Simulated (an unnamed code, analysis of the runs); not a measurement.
# Scatterers in a Ir chain started as a strip of triangles, part 4 of 6

Wanted: T(E), conductance and thermopower of the chain with each of a few defects.

unnamed code; DFT PBE, plane waves, PAW; relaxation of a chain's period (the session's first sound run).

So far, conductance of the lead as this run defines it (G₀): step 3 (the perfect wire) 7.98.

### Step 5. Transmission, 18 atoms, defect one Ir replaced by Os

This step: DFT PBE, plane waves, PAW; transmission of a junction in a chain (unnamed code).

The cell is now read as a scatterer between two semi-infinite leads, named by two sites one period apart. The scattering states in its self-consistent potential are matched to the leads' states at each energy. One point across is taken, as for a wire in vacuum.

input.yaml reads:

```yaml
crystal:
  lattice:
    - [9.0, 0.0, 0.0]
    - [0.0, 7.5, 0.0]
    - [0.0, 0.0, 21.9395190762]
  atoms:
    - { symbol: Ir, position: [0.375548242, 0.5, -1.0e-10], spin: 0.5 }
    - { symbol: Ir, position: [0.624451758, 0.5, 0.0555555559], spin: 0.5 }
    - { symbol: Ir, position: [0.375548242, 0.5, 0.1111111109], spin: 0.5 }
    - { symbol: Ir, position: [0.624451758, 0.5, 0.1666666669], spin: 0.5 }
    - { symbol: Ir, position: [0.375548242, 0.5, 0.2222222219], spin: 0.5 }
    - { symbol: Ir, position: [0.624451758, 0.5, 0.2777777779], spin: 0.5 }
    - { symbol: Ir, position: [0.3820847272, 0.5, 0.3366427387], spin: 0.24 }
    - { symbol: Ir, position: [0.7384569437, 0.5, 0.3758366929], spin: 0.13 }
    - { symbol: Os, position: [0.5083238885, 0.5, 0.4295051137], spin: 0.25 }
    - { symbol: Ir, position: [0.7189265192, 0.5, 0.4982811417], spin: 0.13 }
    - { symbol: Ir, position: [0.3512535417, 0.5, 0.5125534295], spin: 0.45 }
    - { symbol: Ir, position: [0.5548629325, 0.5, 0.5834491586], spin: 0.49 }
    - { symbol: Ir, position: [0.375548242, 0.5, 0.6666666669], spin: 0.5 }
    - { symbol: Ir, position: [0.624451758, 0.5, 0.7222222219], spin: 0.5 }
    - { symbol: Ir, position: [0.375548242, 0.5, 0.7777777779], spin: 0.5 }
    - { symbol: Ir, position: [0.624451758, 0.5, 0.8333333329], spin: 0.5 }
    - { symbol: Ir, position: [0.375548242, 0.5, 0.8888888889], spin: 0.5 }
    - { symbol: Ir, position: [0.624451758, 0.5, 0.9444444444], spin: 0.5 }
magnetization:
  spin_polarized: true
kpoints:
  mp_grid: { grid: [1, 1, 6] }
scf:
  occupations: { method: fermi_dirac, width: 0.05 }
hamiltonian:
  xc: pbe
output:
  transmission:
    e_range: [-2, 2]
    de: 0.035
    kmesh: [1, 1]
    reduced_basis: true
    leads: [[16, 0]]
  dos: { projected: true, e_range: [-4, 3] }
  write_potential: true
  write_density: true
  volumetric_format: npy
  elf: true
```

Run with:

```sh
$ dft run input.yaml --threads 4 --pin off --max-ram 8192MiB --backend cpu --events-out ev --progress --plain --runs-dir out
```

Numbers of over 12 decimals in the logs are rounded to 6 here.

Output:

```text
[...]
Crystal: 18 atoms, lattice volume = 1480.918 Å³
Basis set: ecut = 420 eV, 29011 PW (Γ)
Bands: 188, of which v1, the nominal top of the filled ones, is band 153 counted from 1 (152 counted from 0)
Symmetry: 2 space group operations
[...]
k-points: 4 of 6 (time reversal used)
[...]
Starting moments: Σ|m| = 7.69 μB on 18 of 18 sites
[...]
SCF iter   1: F=—  HF=-214228.101558 eV  |F-HF|=—  |Δ(HF+E_count)|=         —  Δρ=1.44e-2 (↑1.44e-2 ↓1.39e-2)  dr2=2.23e1  dr2_m=3.25e-1  M=7.350 μB ∫|m|=7.409 μB  β_m=0.30  ethr=3.10e-3  ⟨swp⟩=6.5  Hψ=5455  notcnv=0  defer=41
[...]
SCF iter  17: F=-214231.837695 eV  HF=-214231.837695 eV  |F-HF|=2.99e-8  |Δ(HF+E_count)|=   1.38e-8  Δρ=1.08e-6 (↑5.71e-7 ↓1.08e-6)  dr2=4.00e-8  dr2_m=6.17e-9  M=12.981 μB ∫|m|=13.184 μB  ethr=3.28e-11  ⟨swp⟩=14.9  Hψ=5676  notcnv=0
SCF 1 converged in 17 iterations: F = -214231.837695 eV  dr2 = 4.00e-8
[...]
transmission: 54 of 324 steps passed
transmission: 81 of 324 steps passed
[...]
transmission: 324 of 324 steps passed
WARN: The output density's exchange-correlation potential varies sharply where the density is thin. Do not read a vacuum level from v_tot or v_xc, or from such a field of the output density. On a cell that repeats whose density bears no net charge and no dipole along the vacuum's axis use v_es (v_loc + v_h of the components); under efield.dipole_correction with no amplitude use v_es + v_field, which holds any externa [...]
SCF converged after 17 iterations
Magnetization: 12.9810 μB (158.9905 up, 146.0095 down)
Absolute magnetization: 13.1883 μB (∫|ρ↑−ρ↓|, with the PAW one-centre terms)
[...]
Per-site moments (μB) at R_I (Å): [(0.608217, 1.005561), (0.655101, 1.005561), (0.760304, 1.005561), (0.705251, 1.005561), (0.608308, 1.005561), (0.422197, 0.983200), (0.244506, 0.962254), (0.129558, 0.982778), (0.250241, 0.951274), (0.132159, 0.982385), (0.450112, 0.951274), (0.497334, 0.982385), (0.571858, 1.005166), (0.858322, 1.005561), (0.656317, 1.005561), (0.727472, 1.005561), (0.670235, 1.005561), (0.557914, 1.005561)]
Free energy (F): -214231.837695 eV
[...]
Internal energy: -214231.484067 eV  (E = F + TS)
E sigma→0 (E₀):  -214231.660881 eV
Entropy (-TS):   -0.353628 eV (-19.646 meV/atom)
Fermi energy:    -0.049216 eV
[...]
--- Band table (eV; the first three rows and the last of 8) ---
  k-point 0 ↑: bands = [... 149 lower, -0.4736, -0.4420, -0.4161, -0.4103, -0.3043, -0.2825, -0.2508, -0.1489, ... 31 higher]
  k-point 1 ↑: bands = [... 149 lower, -0.4725, -0.4338, -0.4264, -0.4041, -0.3591, -0.2798, -0.2455, -0.1888, ... 31 higher]
  k-point 2 ↑: bands = [... 149 lower, -0.5005, -0.4584, -0.4235, -0.3945, -0.3754, -0.2779, -0.2578, -0.2457, ... 31 higher]
  k-point 3 ↓: bands = [... 149 lower, 0.0456, 0.0970, 0.1077, 0.2023, 0.2079, 0.2773, 0.3059, 0.3623, ... 31 higher]
--- Transmission ---
  basis      : 595 plane waves across, 27 finite elements along
  points     : 1, standing for a mesh of 1 x 1
[...]
crystal 0  : Ir2, at the sites [16, 0], period 2.4377 Å, over 14.63 Å; its Hamiltonian steps by up to 48.0 meV: too much for a lead, lay more layers or, if its atoms are ordered, name the step of that order
[...]
filled         : 10.5 meV under the level at which it is neutral
    channels       : 7.000000e0 up, 9.000000e0 down
[...]
junction   : crystal 0 to crystal 0, -0.61 to 18.89 Å
    transmission   : 1.856544e0 up, 2.239325e0 down
    error estimate : 5.970805e-4 up, 8.599060e-4 down from the reduction of the transverse basis, at the most 4.408614e-3 at 0.030000 eV
    conductance    : 2.2770e14 S/m² at 300 K (2.2755e14 on every other energy)
    error estimate : 0.1 % from the energy spacing and 0.2 % from band edges of the leads and from resonances (wavevectors taken as independent; lower de), 0.1 % from the reduction of the transverse basis, 22.7 % from the steps of its leads' Hamiltonians or their offsets (lay more layers), 0.1 % from the distance to neutral
    resistance     : 3.2632e-3 Ω µm² beyond half of each lead's own
```

Elapsed: 3.4 min, on 4 threads of Intel Xeon 6975P-C (Granite Rapids), shared host; peak memory 5.9 GiB; 11 min of CPU time.

This step gave:

| Quantity | Value |
| --- | --- |
| energy at zero smearing | -214231.6609 eV |
| total moment | 12.98 μB |
| absolute moment | 13.19 μB |
| transmission at the energy nearest the Fermi level, spin up | 1.857 |
| transmission at the energy nearest the Fermi level, spin down | 2.239 |
| step of the lead's Hamiltonian | 48 meV |
| conductance of the junction | 1.984 G₀ |

Transmission against energy, zero at the Fermi level:

| energy (eV) | spin up | spin down |
| --- | --- | --- |
| -2.000 | 2.08 | 1.71 |
| -1.790 | 1.79 | 1.88 |
| -1.615 | 1.82 | 1.99 |
| -1.405 | 1.67 | 1.56 |
| -1.195 | 1.80 | 1.67 |
| -0.985 | 1.88 | 1.66 |
| -0.810 | 1.70 | 1.62 |
| -0.600 | 2.42 | 2.15 |
| -0.565 | 1.90 | 2.36 |
| -0.495 | 2.10 | 2.23 |
| -0.390 | 1.68 | 1.89 |
| -0.250 | 1.90 | 2.69 |
| -0.215 | 1.97 | 2.26 |
| -0.005 | 1.86 | 2.24 |
| 0.205 | 1.68 | 2.00 |
| 0.415 | 1.04 | 2.31 |
| 0.450 | 1.97 | 2.26 |
| 0.590 | 1.31 | 2.21 |
| 0.730 | 1.94 | 1.77 |
| 0.800 | 1.44 | 1.74 |
| 1.010 | 1.92 | 1.89 |
| 1.185 | 1.60 | 2.01 |
| 1.395 | 1.28 | 1.86 |
| 1.605 | 1.04 | 1.36 |
| 1.815 | 1.02 | 1.17 |

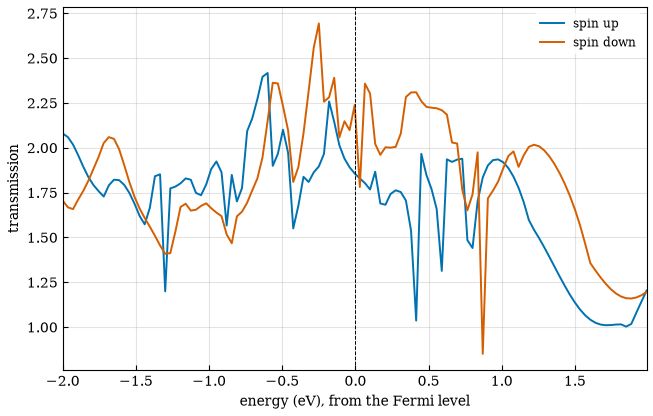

Transmission against energy.

The open channels of the lead by energy, zero at the Fermi level:

| energy (eV) | spin up | spin down |
| --- | --- | --- |
| -2.0000 | 5 | 4 |
| -1.7550 | 5 | 5 |
| -1.5100 | 7 | 5 |
| -1.2650 | 8 | 5 |
| -0.9850 | 8 | 7 |
| -0.7400 | 8 | 8 |
| -0.4950 | 9 | 8 |
| -0.2500 | 7 | 9 |
| -0.0050 | 7 | 9 |
| 0.2400 | 5 | 7 |
| 0.4850 | 5 | 7 |
| 0.7650 | 4 | 5 |
| 1.0100 | 4 | 5 |
| 1.2550 | 3 | 4 |
| 1.5000 | 3 | 4 |
| 1.7450 | 3 | 3 |

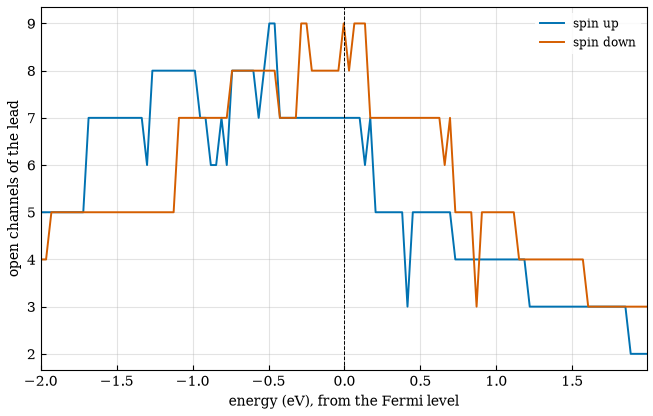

Open channels of the lead, plotted against energy.

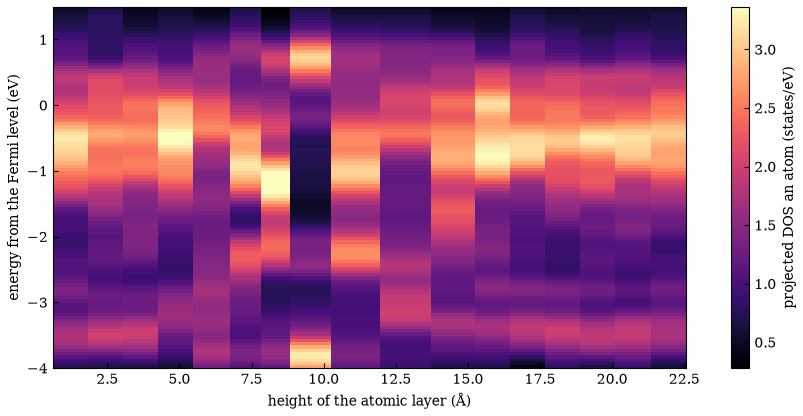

Projected DOS an atom over height of the atomic layer and energy from the Fermi level.  broadened by a Gaussian of 0.15 eV, since few k-points sample the long cell.

Site moment by atom:

| atom | site moment (μB) |
| --- | --- |
| Ir1 | 0.608 |
| Ir2 | 0.655 |
| Ir3 | 0.760 |
| Ir4 | 0.705 |
| Ir5 | 0.608 |
| Ir6 | 0.422 |
| Ir7 | 0.245 |
| Ir8 | 0.130 |
| Os9 | 0.250 |
| Ir10 | 0.132 |
| Ir11 | 0.450 |
| Ir12 | 0.497 |
| Ir13 | 0.572 |
| Ir14 | 0.858 |
| Ir15 | 0.656 |
| Ir16 | 0.727 |
| Ir17 | 0.670 |
| Ir18 | 0.558 |

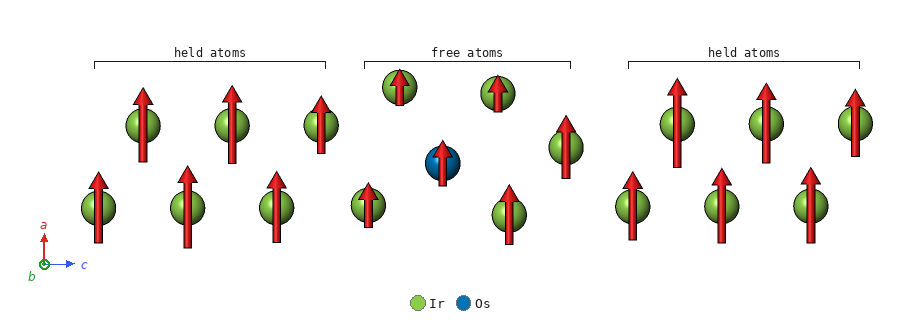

Site moment as arrows, the longest 0.858 μB. Up and down stand for the sign. Arrows give size and sign along the axis of quantisation, drawn up and down the page. Each arrow also spans its atom, so small moments look longer than they are.

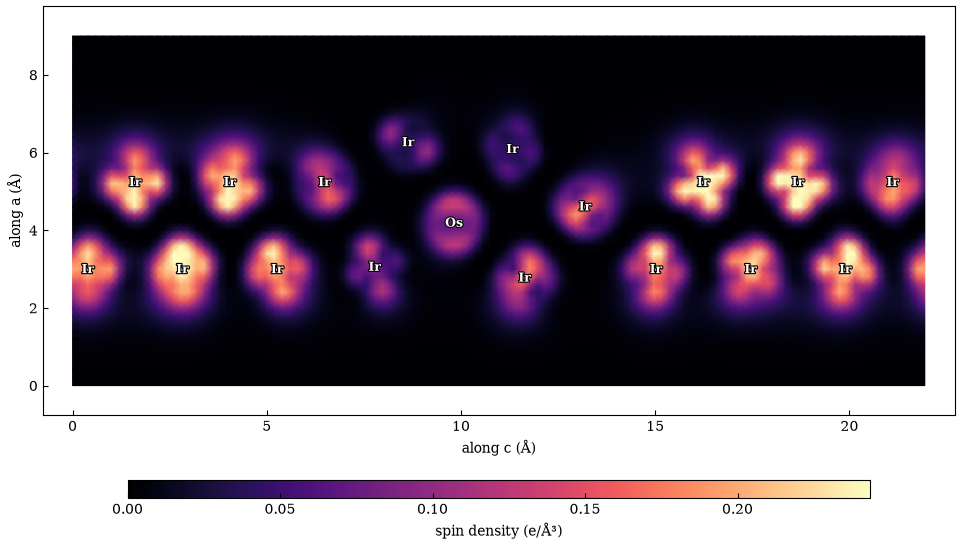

Spin density in the ca plane at fractional y = 0.500, with atoms of Ir and Os within 0.2 Å of it.

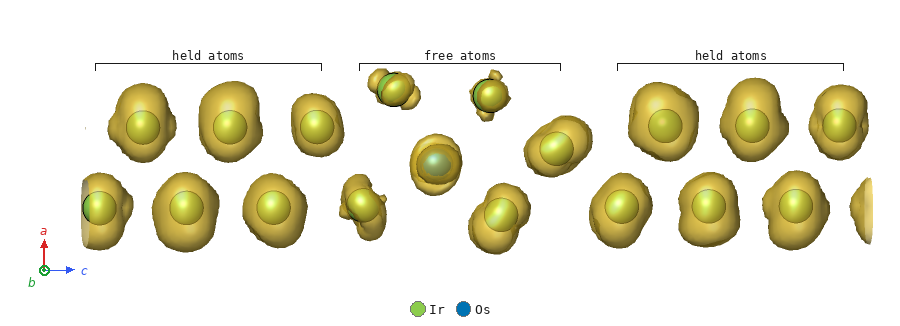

Surface of spin density = 0.049 e/Å³, which holds about 70 % of the integral of its size.

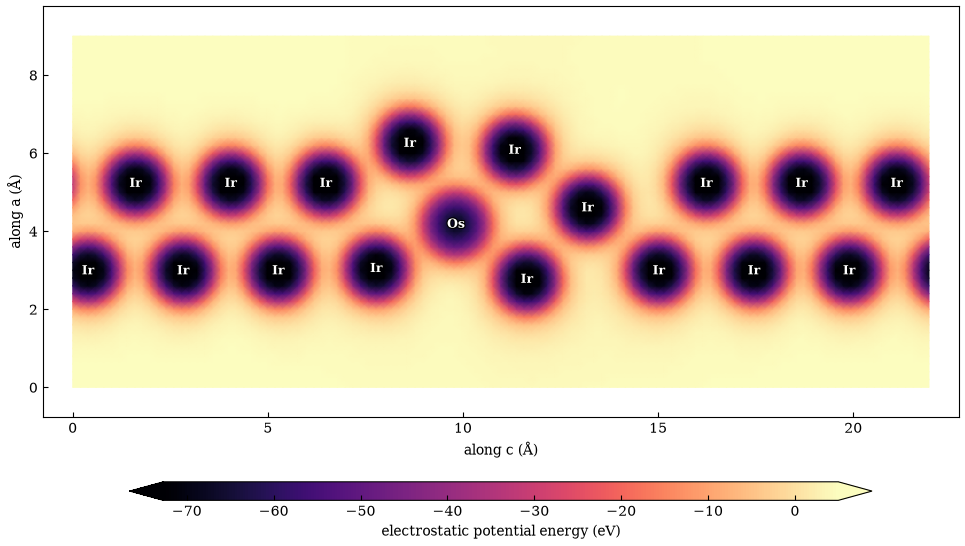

Electrostatic potential energy in the ca plane at fractional y = 0.500, with atoms of Ir and Os within 0.2 Å of it. With pseudopotentials it is smooth inside the atoms' cores, unlike the true potential.

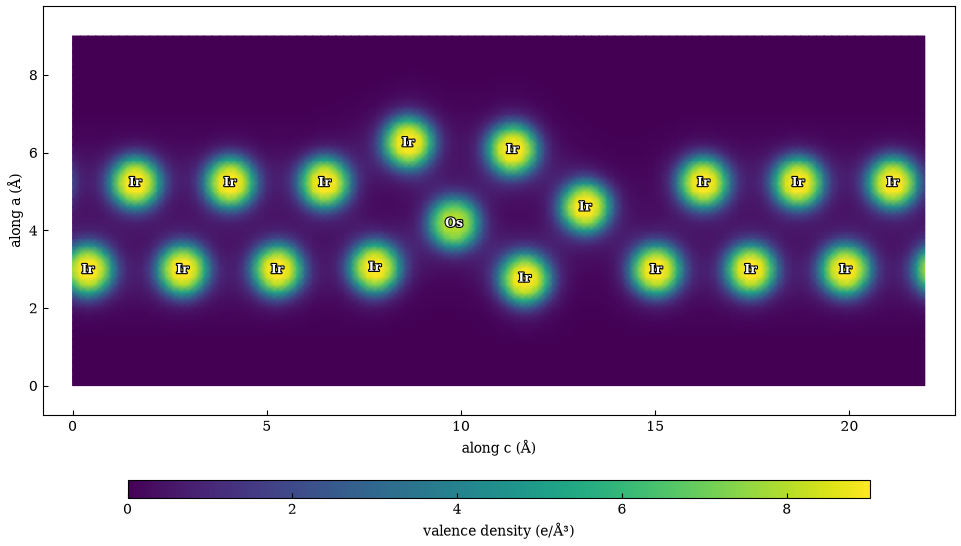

Valence density in the ca plane at fractional y = 0.500, with atoms of Ir and Os within 0.2 Å of it. It is the smooth field of the valence electrons, not physical close to the nuclei.

By hand: the program gives 2.2770 × 10^14 S/m² over the cell's cross-section of 67.50 Å² = 6.750 × 10^-19 m², so one cell conducts 1.537 × 10^-4 S. Divided by G0 = 2e²/h = 7.748 × 10^-5 S this is 1.98 G0, a resistance of 6.51 kΩ.

The conductance is 1.98 G₀, with 7 spin-up and 9 spin-down channels open in the lead. The lead's Hamiltonian steps by 48.0 meV, which the program calls too much for a lead. The largest term of the program's error estimate is 23 %.

### Step 6. Landauer integrals, 18 atoms

This step: Landauer integrals over the computed T(E), interpolated linearly between its energies (analysis of the runs above).

Conductance and thermopower are moments of T(E) over the thermal window; sliding the window along E stands for a gate that leaves T(E) rigid.

This step gave:

| Property | Result |
| --- | --- |
| conductance at 300 K, interpolated from T(E) | 1.981 G₀ |
| thermopower at 300 K | 2.407 μV/K |
| Lorenz number over L0 | 1.019 |
| spin polarisation of the transmission | -7.980 % |

T(E) held rigid; rough near sharp steps of T(E). Table of conductance at 300 K by shift of the leads' level:

| shift of the leads' level (eV) | conductance at 300 K (G₀) |
| --- | --- |
| -1.50 | 1.70 |
| -1.25 | 1.60 |
| -1.00 | 1.75 |
| -0.75 | 1.83 |
| -0.50 | 2.09 |
| -0.25 | 2.20 |
| 0.00 | 1.98 |
| 0.25 | 1.88 |
| 0.50 | 1.99 |
| 0.75 | 1.74 |
| 1.00 | 1.88 |
| 1.25 | 1.75 |
| 1.50 | 1.39 |

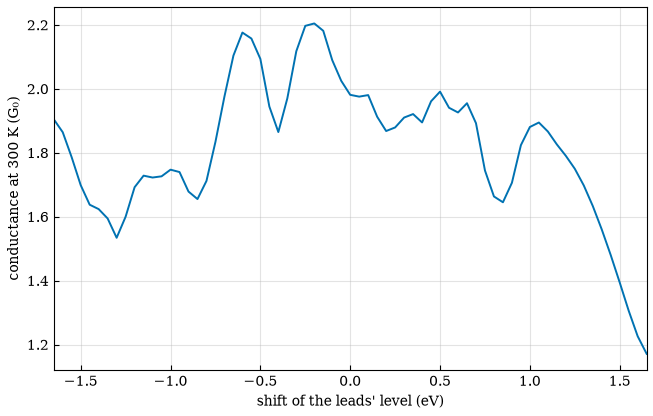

Conductance at 300 K, plotted against shift of the leads' level.

T(E) held rigid; rough near sharp steps of T(E). Thermopower at 300 K against shift of the leads' level:

| shift of the leads' level (eV) | thermopower at 300 K (μV/K) |
| --- | --- |
| -1.50 | 6.48 |
| -1.25 | -7.88 |
| -1.00 | -0.744 |
| -0.75 | -10.7 |
| -0.50 | 7.06 |
| -0.25 | -2.40 |
| 0.00 | 2.41 |
| 0.25 | -1.60 |
| 0.50 | 1.13 |
| 0.75 | 10.4 |
| 1.00 | -2.74 |
| 1.25 | 3.88 |
| 1.50 | 9.13 |

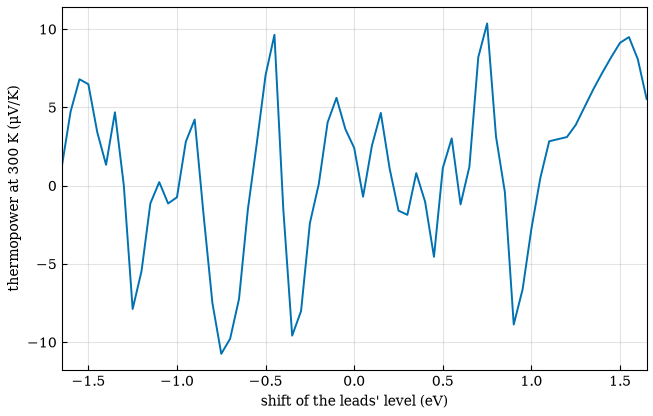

Thermopower at 300 K, plotted against shift of the leads' level.

The two levels move by half the bias each and T(E) is held rigid. Table of current from the zero-bias T(E) by bias:

| bias (V) | current from the zero-bias T(E) (μA) |
| --- | --- |
| 0.000 | 0 |
| 0.100 | 15.4 |
| 0.200 | 31.0 |
| 0.300 | 46.9 |
| 0.400 | 62.7 |
| 0.500 | 78.5 |
| 0.600 | 94.2 |
| 0.700 | 110 |
| 0.800 | 124 |
| 0.900 | 139 |
| 1.000 | 155 |
| 1.100 | 171 |
| 1.200 | 186 |
| 1.300 | 202 |
| 1.400 | 218 |
| 1.500 | 232 |
| 1.600 | 245 |
| 1.700 | 258 |
| 1.800 | 271 |
| 1.900 | 285 |
| 2.000 | 299 |

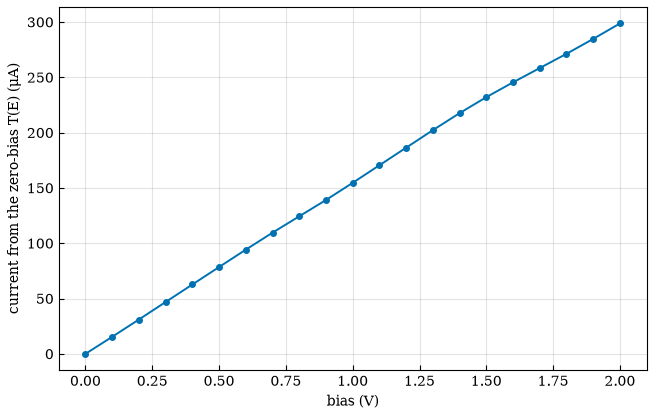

Current from the zero-bias T(E) against bias.

By hand, Mott's formula: S = −(π²k²T/3e) d ln T/dE, and π²k²T/3e = 7.33 μV/K × eV at 300 K. The computed T is 4.09 at -0.075 eV and 4.16 at +0.065 eV (both spins added), so d ln T/dE ≈ 0.127 per eV and S ≈ -0.930 μV/K, against 2.41 from the integrals. The signs differ: ln T is not straight over the thermal window, so the sign is not firm.

The thermopower is 2.41 μV/K. The Lorenz ratio is 1.02, where the Wiedemann-Franz law gives 1. Moving the level by up to 0.1 eV either way gives -0.71 to 5.6 μV/K.

[end of part 4 of 6]

[Logs are printed without paths, hosts, clocks, repeated set-up lines and the standing remarks that a program may print on its own settings, such as how far it seeks lower states.]

[Hosts, paths, dates, database ids (printed as entryN), source tags and the programs' standing remarks are cut or masked in the printed files.]
